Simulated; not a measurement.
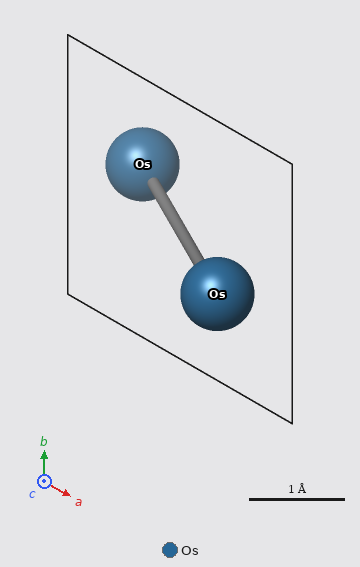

*The structure (ball-and-stick view of the cell of the calculation, along the c axis). An atom can appear more than once, as a periodic image.*

## Single-point calculation of Os

The run: single-point calculation of Os (P6₃/mmc, 2 atoms in the cell). Method and program: DFT, LDA, all-electron datasets made for the crystal.

The structure was built on a prototype by a generator; it need not be a known phase.

Input:
```yaml
crystal:
  lattice:
    - [2.7305981567, 0.0, 0.0]
    - [-1.3652990784, 2.3647673712, 0.0]
    - [0.0, 0.0, 4.4235690139]
  atoms:
    - { symbol: Os, position: [0.3333333333, 0.6666666667, 0.25] }
    - { symbol: Os, position: [0.6666666667, 0.3333333333, 0.75] }
kpoints:
  mp-grid: { grid: [13, 13, 7] }
scf:
  occupations: { method: fermi_dirac, width: 0.05 }
  max_iter: 80
hamiltonian:
  xc: lda
  pseudopotentials: { kind: all_electron, datasets: crystal }
output:
  forces: true
  stress: true
  eigenvalues: true
  efg: { contact_densities: true }
```

Run on 1 thread of Arm Neoverse V1, 112 GiB of memory available, shared host.

Run as:
```bash
dft run input.yaml --threads 1 --pin off --max-ram 2048MiB --backend cpu --events-out ev --progress --plain --runs-dir out
```

What the program printed:
```
Error: YAML parse error: error: line 10 column 3: unknown field `mp-grid`, expected one of mp_grid, list, band_path, initial_grid, further_shifts
  --> <input>:10:3
   |
 8 |     - { symbol: Os, position: [0.6666666667, 0.3333333333, 0.75] }
 9 | kpoints:
10 |   mp-grid: { grid: [13, 13, 7] }
   |   ^ unknown field `mp-grid`, expected one of mp_grid, list, band_path, initial_grid, further_shifts
11 | scf:
12 |   occupations: { method: fermi_dirac, width: 0.05 }
   |
```

Outcome:

| quantity | value |
| --- | --- |
| outcome | refused by the program |
| space group (tolerance 0.01 Å) | P6₃/mmc (194) |

Diagnosis:

A setting was made wrong on purpose: a misspelt key (`kpoints.mp_grid`). The program refused the input: “YAML parse error: error: line 10 column 3: unknown field `mp-grid`, expected one of mp_grid, list, band_path, initial_grid, further_shifts --> <input>:10:3 | 8 | - { symbol: Os, position: [0.6666666667, 0.3333333333, 0.75] } 9 | kpoints: 10 | mp-grid: { grid: [13, 13, 7] } | ^ unknown field `mp-grid`, expected one of …”

Run time: the run behind this (2 atoms in its input) lasted 0.02 s of wall time on one thread of Arm Neoverse V1. The machine was shared, and the program was a development build.
